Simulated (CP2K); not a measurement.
# C2F4O (trifluoroacetyl fluoride) at PBE0/TZV2P-MOLOPT-PBE0-GTH (core potential)

What is the energy change on altering one bond length of C2F4O (trifluoroacetyl fluoride) at PBE0/TZV2P-MOLOPT-PBE0-GTH (core potential)? 

Program for the calculation: CP2K 2026.2.

1 further run of the same task is left out (set aside as unsound or not needed).

## 1. The system as given

The species is C2F4O (7 atoms), meant as a singlet with charge 0. As SMILES, `O=C(F)C(F)(F)F`. Geometry: relaxed at PBE0-D4/def2-TZVP.

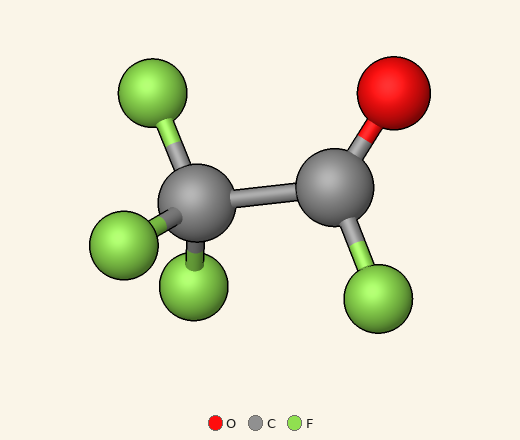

Viewed from a chosen angle; oxygen red, carbon grey, fluorine green.

## 2. A single-point energy at PBE0/TZV2P-MOLOPT-PBE0-GTH (core potential)

Input file molecule.inp:

```
&GLOBAL
 PROJECT_NAME molecule
 RUN_TYPE ENERGY
 PRINT_LEVEL MEDIUM
&END GLOBAL
&FORCE_EVAL
 METHOD QS
 &DFT
  BASIS_SET_FILE_NAME BASIS_MOLOPT_UZH
  BASIS_SET_FILE_NAME BASIS_ADMM_UZH
  POTENTIAL_FILE_NAME POTENTIAL_UZH
  &QS
   METHOD GPW
   EPS_DEFAULT 1.0E-10
  &END QS
  &MGRID
   CUTOFF 400
   REL_CUTOFF 50
   NGRIDS 4
  &END MGRID
  &POISSON
   PERIODIC NONE
   POISSON_SOLVER MULTIPOLE
  &END POISSON
  &SCF
   SCF_GUESS ATOMIC
   EPS_SCF 1.0E-06
   MAX_SCF 100
   ADDED_MOS 5
   &DIAGONALIZATION
    ALGORITHM STANDARD
   &END DIAGONALIZATION
   &MIXING
    METHOD DIRECT_P_MIXING
    ALPHA 0.4
   &END MIXING
  &END SCF
  &XC
   &XC_FUNCTIONAL
    &PBE
     SCALE_X 0.75
     SCALE_C 1.0
    &END PBE
   &END XC_FUNCTIONAL
   &HF
    FRACTION 0.25
    &SCREENING
     EPS_SCHWARZ 1.0E-09
    &END SCREENING
    &MEMORY
     MAX_MEMORY 1050
    &END MEMORY
   &END HF
  &END XC
  &AUXILIARY_DENSITY_MATRIX_METHOD
   ADMM_TYPE ADMMS
   EXCH_CORRECTION_FUNC PBEX
  &END AUXILIARY_DENSITY_MATRIX_METHOD
  &PRINT
   &MOMENTS
    PERIODIC F
    REFERENCE COM
    MAX_MOMENT 1
   &END MOMENTS
   &MO ON
    ENERGIES T
    OCCUPATION_NUMBERS T
    NDIGITS 6
    &EACH
     QS_SCF 0
    &END EACH
    ADD_LAST NUMERIC
   &END MO
   &HIRSHFELD OFF
   &END HIRSHFELD
  &END PRINT
 &END DFT
 &SUBSYS
  &CELL
   ABC 9.4 9.9 9.2
   PERIODIC NONE
  &END CELL
  &COORD
   O      1.061180    -1.396170     0.701140
   C      0.088980    -0.798110     0.435150
   F     -1.136840    -1.201010     0.739860
   C      0.018150     0.551850    -0.306440
   F     -0.697880     0.418270    -1.418740
   F     -0.564330     1.461580     0.468830
   F      1.230750     0.963590    -0.619810
  &END COORD
  &TOPOLOGY
   &CENTER_COORDINATES
   &END CENTER_COORDINATES
  &END TOPOLOGY
  &KIND O
   BASIS_SET ORB TZV2P-MOLOPT-PBE0-GTH-q6
   BASIS_SET AUX_FIT admm-tzp-q6
   POTENTIAL GTH-PBE0-q6
  &END KIND
  &KIND C
   BASIS_SET ORB TZV2P-MOLOPT-PBE0-GTH-q4
   BASIS_SET AUX_FIT admm-tzp-q4
   POTENTIAL GTH-PBE0-q4
  &END KIND
  &KIND F
   BASIS_SET ORB TZV2P-MOLOPT-PBE0-GTH-q7
   BASIS_SET AUX_FIT admm-tzp-q7
   POTENTIAL GTH-PBE0-q7
  &END KIND
 &END SUBSYS
&END FORCE_EVAL
```

The run is started by

```sh
OMP_NUM_THREADS=1 cp2k.psmp -i molecule.inp > molecule.out 2>&1
```

What it wrote, cut to the lines that bear on the results:

```text
CP2K| version string:                                       CP2K version 2026.2
[...]
 GLOBAL| Method name                                                        CP2K
[...]
 GLOBAL| Run type                                                         ENERGY
[...]
 DFT| Spin restricted Kohn-Sham (RKS) calculation                            RKS
 DFT| Multiplicity                                                             1
[...]
 DFT| Charge                                                                   0
[...]
 FUNCTIONAL| PBE:
 QS| Method:                                                                 GPW
[...]
 QS| Density cutoff [a.u.]:                                                200.0
[...]
 QS| Relative density cutoff [a.u.]:                                        25.0
[...]
                             - Atoms:                                          7
[...]
                             - Spherical basis functions:                    203
[...]
 Number of electrons:                                                         42
[...]
     1 P_Mix/Diag. 0.40E+00    4.6     1.87988257      -119.4333438767 -1.19E+02
[...]
    16 DIIS/Diag.  0.32E-06    2.4     0.00000034      -124.1626421242 -1.28E-12
  *** SCF run converged in    16 steps ***
[...]
  Overlap energy of the core charge distribution:               0.00000149725805
  Self energy of the core charge distribution:               -330.08073454253918
  Core Hamiltonian energy:                                     92.70823293201698
  Hartree energy:                                             138.67475976815609
  Exchange-correlation energy:                                -19.54548323210762
  Hartree-Fock Exchange energy:                                -5.91941854696338
  Total energy:                                              -124.16264212417906
[...]
                     Mulliken Population Analysis
 #  Atom  Element  Kind  Atomic population                           Net charge
       1     O        1          6.134966                             -0.134966
       2     C        2          3.655437                              0.344563
       3     F        3          7.194933                             -0.194933
       4     C        2          3.403059                              0.596941
       5     F        3          7.207605                             -0.207605
       6     F        3          7.207535                             -0.207535
       7     F        3          7.196465                             -0.196465
 # Total charge                             42.000000                 -0.000000
[...]
  Dipole moment [Debye]
    X= -0.5750849E+00 Y=  0.4209472E+00 Z= -0.1966340E+00  Total=      0.7393133
 ENERGY| Total FORCE_EVAL ( QS ) energy [hartree]           -124.162642124179058
[...]
```

Run time: 42 s. Hardware: 1 thread of Arm Neoverse V1, shared host; peak memory 0.93 GiB.

## 3. The distorted shape at the same level

Input file mol.inp:

```
&FORCE_EVAL
  METHOD QS
  &DFT
    BASIS_SET_FILE_NAME BASIS_MOLOPT_UZH
    BASIS_SET_FILE_NAME BASIS_ADMM_UZH
    POTENTIAL_FILE_NAME POTENTIAL_UZH
    &QS
      METHOD GPW
      EPS_DEFAULT 1.0E-10
    &END QS
    &MGRID
      CUTOFF 400
      REL_CUTOFF 50
      NGRIDS 4
    &END MGRID
    &POISSON
      PERIODIC NONE
      POISSON_SOLVER MULTIPOLE
    &END POISSON
    &SCF
      SCF_GUESS ATOMIC
      EPS_SCF 1.0E-06
      MAX_SCF 50
      &OT
        MINIMIZER DIIS
        PRECONDITIONER FULL_ALL
      &END OT
      &OUTER_SCF
        EPS_SCF 1.0E-06
        MAX_SCF 8
      &END OUTER_SCF
    &END SCF
    &XC
      &XC_FUNCTIONAL
        &PBE
          SCALE_X 0.75
          SCALE_C 1.0
        &END PBE
      &END XC_FUNCTIONAL
      &HF
        FRACTION 0.25
        &SCREENING
          EPS_SCHWARZ 1.0E-09
        &END SCREENING
        &MEMORY
          MAX_MEMORY 1050
        &END MEMORY
      &END HF
    &END XC
    &AUXILIARY_DENSITY_MATRIX_METHOD
      ADMM_TYPE ADMMS
      EXCH_CORRECTION_FUNC PBEX
    &END AUXILIARY_DENSITY_MATRIX_METHOD
    &PRINT
      &MOMENTS
        PERIODIC F
        REFERENCE COM
        MAX_MOMENT 1
      &END MOMENTS
      &MO_CUBES
        NLUMO 3
        NHOMO -1
        WRITE_CUBE F
      &END MO_CUBES
      &HIRSHFELD OFF
      &END HIRSHFELD
    &END PRINT
  &END DFT
  &SUBSYS
    &CELL
      ABC 9.7 9.9 9.2
      PERIODIC NONE
    &END CELL
    &COORD
      O      0.697396    -1.519693     0.795152
      C     -0.274804    -0.921633     0.529162
      F     -1.500624    -1.324533     0.833872
      C     -0.345634     0.428327    -0.212428
      F     -1.061664     0.294747    -1.324728
      F     -0.928114     1.338057     0.562842
      F      1.230750     0.963590    -0.619810
    &END COORD
    &TOPOLOGY
      &CENTER_COORDINATES
      &END CENTER_COORDINATES
    &END TOPOLOGY
    &KIND O
      BASIS_SET ORB TZV2P-MOLOPT-PBE0-GTH-q6
      BASIS_SET AUX_FIT admm-tzp-q6
      POTENTIAL GTH-PBE0-q6
    &END KIND
    &KIND C
      BASIS_SET ORB TZV2P-MOLOPT-PBE0-GTH-q4
      BASIS_SET AUX_FIT admm-tzp-q4
      POTENTIAL GTH-PBE0-q4
    &END KIND
    &KIND F
      BASIS_SET ORB TZV2P-MOLOPT-PBE0-GTH-q7
      BASIS_SET AUX_FIT admm-tzp-q7
      POTENTIAL GTH-PBE0-q7
    &END KIND
  &END SUBSYS
&END FORCE_EVAL

&GLOBAL
  PROJECT_NAME mol
  RUN_TYPE ENERGY
  PRINT_LEVEL MEDIUM
&END GLOBAL
```

The run is started by

```sh
OMP_NUM_THREADS=1 cp2k.psmp -i mol.inp > mol.out 2>&1
```

What it wrote, cut to the lines that bear on the results:

```text
CP2K| version string:                                       CP2K version 2026.2
[...]
 GLOBAL| Method name                                                        CP2K
[...]
 GLOBAL| Run type                                                         ENERGY
[...]
 DFT| Spin restricted Kohn-Sham (RKS) calculation                            RKS
 DFT| Multiplicity                                                             1
[...]
 DFT| Charge                                                                   0
[...]
 FUNCTIONAL| PBE:
 QS| Method:                                                                 GPW
[...]
 QS| Density cutoff [a.u.]:                                                200.0
[...]
 QS| Relative density cutoff [a.u.]:                                        25.0
[...]
                             - Atoms:                                          7
[...]
                             - Spherical basis functions:                    203
[...]
 Number of electrons:                                                         42
[...]
     1 OT DIIS     0.15E+00    4.6     0.09163075      -120.0326902907 -1.20E+02
[...]
     3 OT DIIS     0.15E+00    2.3     0.00000071      -124.1056599846 -1.08E-09
  *** SCF run converged in     3 steps ***
[...]
  Overlap energy of the core charge distribution:               0.00000149189112
  Self energy of the core charge distribution:               -330.08073454253918
  Core Hamiltonian energy:                                     92.08396581781383
  Hartree energy:                                             139.17277504930439
  Exchange-correlation energy:                                -19.41549244260342
  Hartree-Fock Exchange energy:                                -5.86617535842565
  Total energy:                                              -124.10565998455891
[...]
  Dipole moment [Debye]
    X= -0.2130743E+01 Y= -0.1444921E+00 Z=  0.2260559E+00  Total=      2.1475671
[...]
 WARNING : did not converge in ot_eigensolver
 number of iterations          299  exceeded maximum
 current gradient / target gradient   3.3132998775627895E-004  /    1.0000000000000001E-005
[...]
 HOMO - LUMO gap [eV] :    8.130743
 ENERGY| Total FORCE_EVAL ( QS ) energy [hartree]           -124.105659984558912
[...]
```

Wall time 2.2 min (1 thread of Arm Neoverse V1, shared host); peak memory 0.91 GiB.

## 4. Summary of results

Level: PBE0/TZV2P-MOLOPT-PBE0-GTH (core potential).

| quantity | value |
| --- | --- |
| first shape: total energy | -124.16264 Eh |
| first shape: dipole moment | 0.74 D |
| first shape: HOMO energy | -10.07 eV |
| first shape: LUMO energy | -1.83 eV |
| first shape: HOMO–LUMO gap | 8.24 eV |
| distorted shape: total energy | -124.10566 Eh |
| distorted shape: dipole moment | 2.15 D |
| distorted shape: HOMO energy | -10.35 eV |
| distorted shape: LUMO energy | -2.22 eV |
| distorted shape: HOMO–LUMO gap | 8.13 eV |
| energy change with the C4–F7 bond stretched from 1.318 to 1.714 Å | 1.551 eV |

**Reading.** With the C4–F7 bond stretched from 1.318 to 1.714 Å the energy rises by 1.55 eV (150 kJ/mol).
